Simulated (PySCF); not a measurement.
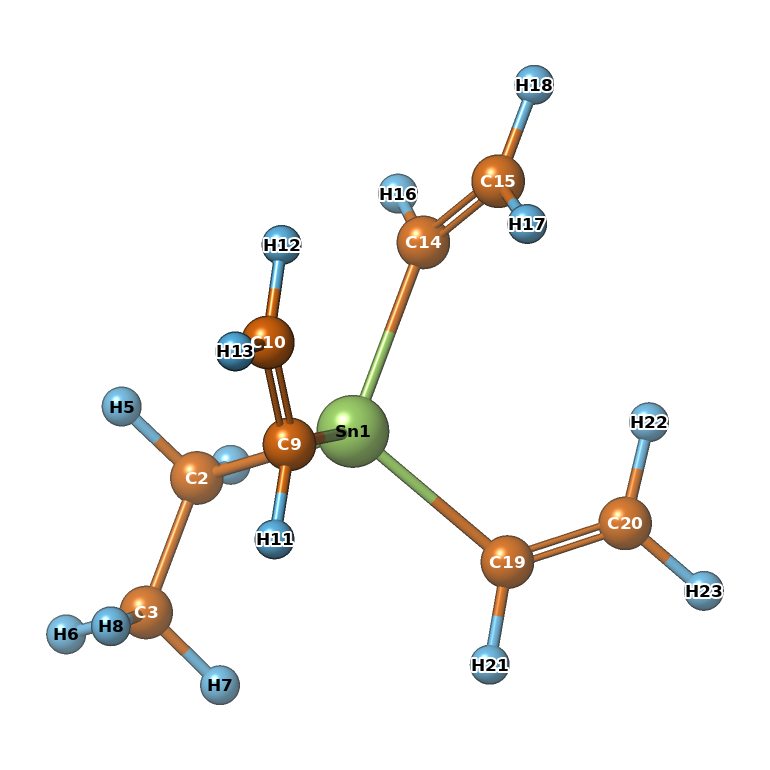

Sn1 lies behind C9. The molecule seen a little off the C9–Sn1 bond, C9 in front. Depth is shown by fading: the farther an atom, the more it takes the colour of the background. The computed structure is the end point of a PBE0-D3(BJ)/def2-SVP optimisation. No frequency run is at hand to confirm it as a minimum.

> What is the torsion angle C10–C9–Sn1–C2? The sign is positive where the front bond must turn clockwise to cover the back bond.

−106°, anticlinal.

Run time: a run of the PBE0-D3(BJ)/def2-SVP geometry optimisation behind this took 6.1 min of wall time on one thread of Arm Neoverse V1. Shared host.
